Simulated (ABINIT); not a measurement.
**Hubbard response calculation, with input and output: FeO2 (part 1 of 3)**

System: FeO2 (R-3m, 3 atoms in the cell).
Method: Kohn-Sham DFT of a periodic cell, PBEsol, DFT+U, unnamed-code PAW PBE default generated set, frozen core, spin-polarised (ABINIT 10.8.3).

The structure was built on a prototype by a generator; it need not be a known phase.

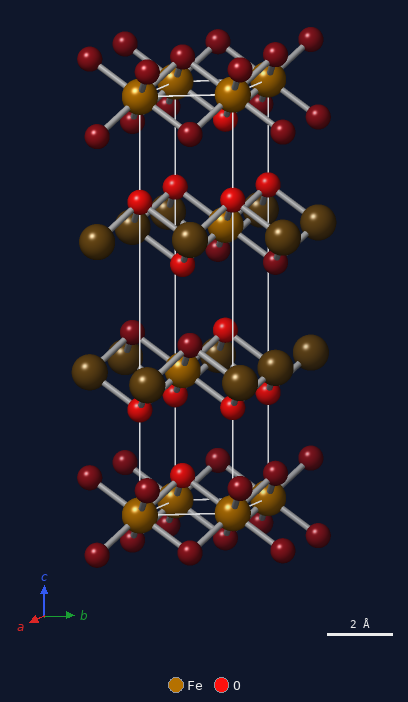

*The input geometry (ball-and-stick view of the cell 3 times as large as that of the calculation, set on its symmetry axes, seen slightly off an axis; neighbours outside the cell are drawn fainter). An atom can appear more than once, as a periodic image.*

Near neighbours in the periodic cell (some may lie outside the picture): Fe has 6 O at 2.00 Å; O has 3 Fe at 2.00 Å.

Input file:
```
# Datasets
ndtset 2

# Pseudopotentials
pp_dirpath "./"
pseudos "Fe.GGA_PBE-dft.xml, O.GGA_PBE-dft.xml"

# Structure
acell 3*1.0 Angstrom
rprim
     1.4582520400     0.8419222100     4.4088451300
    -1.4582520400     0.8419222100     4.4088451300
     0.0000000000    -1.6838444200     4.4088451300
ntypat 2
znucl 26 8
natom 3
typat 1 2 2
xred
            0.0            0.0            0.0
   0.2520000000   0.2520000000   0.2520000000
   0.7480000000   0.7480000000   0.7480000000

# Plane-wave basis
ecut 16.0
pawecutdg 32.0
pawxcdev 0
pawovlp 30

# k points
kptopt 2
ngkpt 6 6 6
nshiftk 1
shiftk 0.0 0.0 0.0

# Exchange and correlation
ixc -116133

# Bands and occupations
nband 19
occopt 3
tsmear 0.00183747

# Spin
nsppol 2
spinat
     0.0000000000     0.0000000000     3.0000000000
     0.0000000000     0.0000000000     0.0000000000
     0.0000000000     0.0000000000     0.0000000000
nsym 1

# DFT+U
usepawu 1
lpawu 2 -1
upawu 4.0 0.0 eV
jpawu 0.0 0.0 eV
dmatpuopt 2

# SCF cycle
nstep 120
nnsclo 2
tolvrs 1.0e-9

# Output
prteig 0
prtebands 0
prtden 0
prtwf 0

# Linear response
irdwfk 1
macro_uj 4
pawujat 1
pawujv1 -0.1 eV
pawujv2 0.1 eV
```

File gs.abi:
```
# Pseudopotentials
pp_dirpath "./"
pseudos "Fe.GGA_PBE-dft.xml, O.GGA_PBE-dft.xml"

# Structure
acell 3*1.0 Angstrom
rprim
     1.4582520400     0.8419222100     4.4088451300
    -1.4582520400     0.8419222100     4.4088451300
     0.0000000000    -1.6838444200     4.4088451300
ntypat 2
znucl 26 8
natom 3
typat 1 2 2
xred
            0.0            0.0            0.0
   0.2520000000   0.2520000000   0.2520000000
   0.7480000000   0.7480000000   0.7480000000

# Plane-wave basis
ecut 16.0
pawecutdg 32.0
pawxcdev 0
pawovlp 30

# k points
kptopt 2
ngkpt 6 6 6
nshiftk 1
shiftk 0.0 0.0 0.0

# Exchange and correlation
ixc -116133

# Bands and occupations
nband 19
occopt 3
tsmear 0.00183747

# Spin
nsppol 2
spinat
     0.0000000000     0.0000000000     3.0000000000
     0.0000000000     0.0000000000     0.0000000000
     0.0000000000     0.0000000000     0.0000000000
nsym 1

# DFT+U
usepawu 1
lpawu 2 -1
upawu 4.0 0.0 eV
jpawu 0.0 0.0 eV
dmatpuopt 2

# SCF cycle
nstep 120
nnsclo 2
tolvrs 1.0e-9

# Output
prteig 0
prtebands 0
prtden 0
```

Hardware: 1 thread of Arm Neoverse V1, 112 GiB of memory available, shared host.

Run as:
```bash
abinit gs.abi > log 2>&1
ln -s gso_WFK runi_DS1_WFK
ln -s gso_WFK runi_DS2_WFK
abinit run.abi > log 2>&1
lruj runo_DS1_LRUJ.nc runo_DS2_LRUJ.nc > lruj.log 2>&1
```

Output:
```
.Version 10.8.3 of ABINIT
 DATASET    1 : space group P1 (#  1); Bravais aP (primitive triclinic)
================================================================================
 Values of the parameters that define the memory need for DATASET  1.
     intxc =       0    ionmov =       0      iscf =      17    lmnmax =      31
     lnmax =       9     mgfft =      36  mpssoang =       4    mqgrid =    3001
     natom =       3  nloc_mem =       2    nspden =       2   nspinor =       1
    nsppol =       2      nsym =       1    n1xccc =       1    ntypat =       2
    occopt =       3   xclevel =       2
       mpw =         688          nfft =       46656          nkpt =         112
 PAW method is used; the additional fine FFT grid is defined by:
   mgfftf=        48    nfftf =    110592
================================================================================
================================================================================

 DATASET    2 : space group P1 (#  1); Bravais aP (primitive triclinic)
================================================================================
 Values of the parameters that define the memory need for DATASET  2.
     intxc =       0    ionmov =       0      iscf =      17    lmnmax =      31
     lnmax =       9     mgfft =      36  mpssoang =       4    mqgrid =    3001
     natom =       3  nloc_mem =       2    nspden =       2   nspinor =       1
    nsppol =       2      nsym =       1    n1xccc =       1    ntypat =       2
    occopt =       3   xclevel =       2
       mpw =         688          nfft =       46656          nkpt =         112
 PAW method is used; the additional fine FFT grid is defined by:
   mgfftf=        48    nfftf =    110592
================================================================================
================================================================================

--------------------------------------------------------------------------------
------------- Echo of variables that govern the present computation ------------
--------------------------------------------------------------------------------
 -outvars: echo values of preprocessed input variables --------
            acell      1.8897261259E+00  1.8897261259E+00  1.8897261259E+00 Bohr
              amu      5.58470000E+01  1.59994000E+01
         atvshift1      -0.00367   -0.00367   -0.00367   -0.00367   -0.00367
                         0.00367    0.00367    0.00367    0.00367    0.00367
                         0.00000    0.00000    0.00000    0.00000    0.00000
                         0.00000    0.00000    0.00000    0.00000    0.00000
                         0.00000    0.00000    0.00000    0.00000    0.00000
                         0.00000    0.00000    0.00000    0.00000    0.00000
         atvshift2       0.00367    0.00367    0.00367    0.00367    0.00367
                        -0.00367   -0.00367   -0.00367   -0.00367   -0.00367
                         0.00000    0.00000    0.00000    0.00000    0.00000
                         0.00000    0.00000    0.00000    0.00000    0.00000
                         0.00000    0.00000    0.00000    0.00000    0.00000
                         0.00000    0.00000    0.00000    0.00000    0.00000
           diemix      4.50000000E-01
             ecut      1.60000000E+01 Hartree
           irdwfk           1
                       outvar_i_n : Printing only first  50 k-points.
              ixc     -116133
           jdtset        1    2
                       outvar_i_n : Printing only first  50 k-points.
           kptopt           2
         kptrlatt        6    0    0      0    6    0      0    0    6
          kptrlen      3.30683638E+01
            lpawu           2      -1
         macro_uj        4
            natom           3
            nband          19
        natvshift        5
           ndtset           2
            ngfft          36      36      36
          ngfftdg          48      48      48
             nkpt         112
           nnsclo           2
           nspden           2
           nsppol           2
            nstep         120
             nsym           1
           ntypat           2
                       prtocc : prtvol=0, do not print more k-points.
                       1.000000  1.000000  1.000000  1.000000  1.000000  1.000000
                       1.000000  1.000000  1.000000  1.000000  1.000000  1.000000
                       1.000000  1.000000  0.000000  0.000000  0.000000  0.000000
                       0.000000
                       1.000000  1.000000  1.000000  1.000000  1.000000  1.000000
                       1.000000  1.000000  1.000000  1.000000  1.000000  1.000000
                       1.000000  1.000000  0.000000  0.000000  0.000000  0.000000
                       0.000000
                       1.000000  1.000000  1.000000  1.000000  1.000000  1.000000
                       1.000000  1.000000  1.000000  1.000000  1.000000  1.000000
                       1.000000  1.000000  0.000000  0.000000  0.000000  0.000000
                       0.000000
                       1.000000  1.000000  1.000000  1.000000  1.000000  1.000000
                       1.000000  1.000000  1.000000  1.000000  1.000000  1.000000
                       1.000000  1.000000  0.000000  0.000000  0.000000  0.000000
                       0.000000
                       1.000000  1.000000  1.000000  1.000000  1.000000  1.000000
                       1.000000  1.000000  1.000000  1.000000  1.000000  1.000000
                       1.000000  1.000000  0.000000  0.000000  0.000000  0.000000
                       0.000000
                       1.000000  1.000000  1.000000  1.000000  1.000000  1.000000
                       1.000000  1.000000  1.000000  1.000000  1.000000  1.000000
                       1.000000  1.000000  0.000000  0.000000  0.000000  0.000000
                       0.000000
                       1.000000  1.000000  1.000000  1.000000  1.000000  1.000000
                       1.000000  1.000000  1.000000  1.000000  1.000000  1.000000
                       1.000000  1.000000  0.000000  0.000000  0.000000  0.000000
                       0.000000
                       1.000000  1.000000  1.000000  1.000000  1.000000  1.000000
                       1.000000  1.000000  1.000000  1.000000  1.000000  1.000000
                       1.000000  1.000000  0.000000  0.000000  0.000000  0.000000
                       0.000000
                       1.000000  1.000000  1.000000  1.000000  1.000000  1.000000
                       1.000000  1.000000  1.000000  1.000000  1.000000  1.000000
                       1.000000  1.000000  0.000000  0.000000  0.000000  0.000000
                       0.000000
                       1.000000  1.000000  1.000000  1.000000  1.000000  1.000000
                       1.000000  1.000000  1.000000  1.000000  1.000000  1.000000
                       1.000000  1.000000  0.000000  0.000000  0.000000  0.000000
                       0.000000
                       1.000000  1.000000  1.000000  1.000000  1.000000  1.000000
                       1.000000  1.000000  1.000000  1.000000  1.000000  1.000000
                       1.000000  1.000000  0.000000  0.000000  0.000000  0.000000
                       0.000000
                       1.000000  1.000000  1.000000  1.000000  1.000000  1.000000
                       1.000000  1.000000  1.000000  1.000000  1.000000  1.000000
                       1.000000  1.000000  0.000000  0.000000  0.000000  0.000000
                       0.000000
                       1.000000  1.000000  1.000000  1.000000  1.000000  1.000000
                       1.000000  1.000000  1.000000  1.000000  1.000000  1.000000
                       1.000000  1.000000  0.000000  0.000000  0.000000  0.000000
                       0.000000
                       1.000000  1.000000  1.000000  1.000000  1.000000  1.000000
                       1.000000  1.000000  1.000000  1.000000  1.000000  1.000000
                       1.000000  1.000000  0.000000  0.000000  0.000000  0.000000
                       0.000000
                       1.000000  1.000000  1.000000  1.000000  1.000000  1.000000
                       1.000000  1.000000  1.000000  1.000000  1.000000  1.000000
                       1.000000  1.000000  0.000000  0.000000  0.000000  0.000000
                       0.000000
                       1.000000  1.000000  1.000000  1.000000  1.000000  1.000000
                       1.000000  1.000000  1.000000  1.000000  1.000000  1.000000
                       1.000000  1.000000  0.000000  0.000000  0.000000  0.000000
                       0.000000
                       1.000000  1.000000  1.000000  1.000000  1.000000  1.000000
                       1.000000  1.000000  1.000000  1.000000  1.000000  1.000000
                       1.000000  1.000000  0.000000  0.000000  0.000000  0.000000
                       0.000000
                       1.000000  1.000000  1.000000  1.000000  1.000000  1.000000
                       1.000000  1.000000  1.000000  1.000000  1.000000  1.000000
                       1.000000  1.000000  0.000000  0.000000  0.000000  0.000000
                       0.000000
                       1.000000  1.000000  1.000000  1.000000  1.000000  1.000000
                       1.000000  1.000000  1.000000  1.000000  1.000000  1.000000
                       1.000000  1.000000  0.000000  0.000000  0.000000  0.000000
                       0.000000
                       1.000000  1.000000  1.000000  1.000000  1.000000  1.000000
                       1.000000  1.000000  1.000000  1.000000  1.000000  1.000000
                       1.000000  1.000000  0.000000  0.000000  0.000000  0.000000
                       0.000000
                       1.000000  1.000000  1.000000  1.000000  1.000000  1.000000
                       1.000000  1.000000  1.000000  1.000000  1.000000  1.000000
                       1.000000  1.000000  0.000000  0.000000  0.000000  0.000000
                       0.000000
                       1.000000  1.000000  1.000000  1.000000  1.000000  1.000000
                       1.000000  1.000000  1.000000  1.000000  1.000000  1.000000
                       1.000000  1.000000  0.000000  0.000000  0.000000  0.000000
                       0.000000
                       1.000000  1.000000  1.000000  1.000000  1.000000  1.000000
                       1.000000  1.000000  1.000000  1.000000  1.000000  1.000000
                       1.000000  1.000000  0.000000  0.000000  0.000000  0.000000
                       0.000000
                       1.000000  1.000000  1.000000  1.000000  1.000000  1.000000
                       1.000000  1.000000  1.000000  1.000000  1.000000  1.000000
                       1.000000  1.000000  0.000000  0.000000  0.000000  0.000000
                       0.000000
                       1.000000  1.000000  1.000000  1.000000  1.000000  1.000000
                       1.000000  1.000000  1.000000  1.000000  1.000000  1.000000
                       1.000000  1.000000  0.000000  0.000000  0.000000  0.000000
                       0.000000
                       1.000000  1.000000  1.000000  1.000000  1.000000  1.000000
                       1.000000  1.000000  1.000000  1.000000  1.000000  1.000000
                       1.000000  1.000000  0.000000  0.000000  0.000000  0.000000
                       0.000000
                       1.000000  1.000000  1.000000  1.000000  1.000000  1.000000
                       1.000000  1.000000  1.000000  1.000000  1.000000  1.000000
                       1.000000  1.000000  0.000000  0.000000  0.000000  0.000000
                       0.000000
                       1.000000  1.000000  1.000000  1.000000  1.000000  1.000000
                       1.000000  1.000000  1.000000  1.000000  1.000000  1.000000
                       1.000000  1.000000  0.000000  0.000000  0.000000  0.000000
                       0.000000
                       1.000000  1.000000  1.000000  1.000000  1.000000  1.000000
                       1.000000  1.000000  1.000000  1.000000  1.000000  1.000000
                       1.000000  1.000000  0.000000  0.000000  0.000000  0.000000
                       0.000000
                       1.000000  1.000000  1.000000  1.000000  1.000000  1.000000
                       1.000000  1.000000  1.000000  1.000000  1.000000  1.000000
                       1.000000  1.000000  0.000000  0.000000  0.000000  0.000000
                       0.000000
                       1.000000  1.000000  1.000000  1.000000  1.000000  1.000000
                       1.000000  1.000000  1.000000  1.000000  1.000000  1.000000
                       1.000000  1.000000  0.000000  0.000000  0.000000  0.000000
                       0.000000
                       1.000000  1.000000  1.000000  1.000000  1.000000  1.000000
                       1.000000  1.000000  1.000000  1.000000  1.000000  1.000000
                       1.000000  1.000000  0.000000  0.000000  0.000000  0.000000
                       0.000000
                       1.000000  1.000000  1.000000  1.000000  1.000000  1.000000
                       1.000000  1.000000  1.000000  1.000000  1.000000  1.000000
                       1.000000  1.000000  0.000000  0.000000  0.000000  0.000000
                       0.000000
                       1.000000  1.000000  1.000000  1.000000  1.000000  1.000000
                       1.000000  1.000000  1.000000  1.000000  1.000000  1.000000
                       1.000000  1.000000  0.000000  0.000000  0.000000  0.000000
                       0.000000
                       1.000000  1.000000  1.000000  1.000000  1.000000  1.000000
                       1.000000  1.000000  1.000000  1.000000  1.000000  1.000000
                       1.000000  1.000000  0.000000  0.000000  0.000000  0.000000
                       0.000000
                       1.000000  1.000000  1.000000  1.000000  1.000000  1.000000
                       1.000000  1.000000  1.000000  1.000000  1.000000  1.000000
                       1.000000  1.000000  0.000000  0.000000  0.000000  0.000000
                       0.000000
                       1.000000  1.000000  1.000000  1.000000  1.000000  1.000000
                       1.000000  1.000000  1.000000  1.000000  1.000000  1.000000
                       1.000000  1.000000  0.000000  0.000000  0.000000  0.000000
                       0.000000
                       1.000000  1.000000  1.000000  1.000000  1.000000  1.000000
                       1.000000  1.000000  1.000000  1.000000  1.000000  1.000000
                       1.000000  1.000000  0.000000  0.000000  0.000000  0.000000
                       0.000000
                       1.000000  1.000000  1.000000  1.000000  1.000000  1.000000
                       1.000000  1.000000  1.000000  1.000000  1.000000  1.000000
                       1.000000  1.000000  0.000000  0.000000  0.000000  0.000000
                       0.000000
                       1.000000  1.000000  1.000000  1.000000  1.000000  1.000000
                       1.000000  1.000000  1.000000  1.000000  1.000000  1.000000
                       1.000000  1.000000  0.000000  0.000000  0.000000  0.000000
```
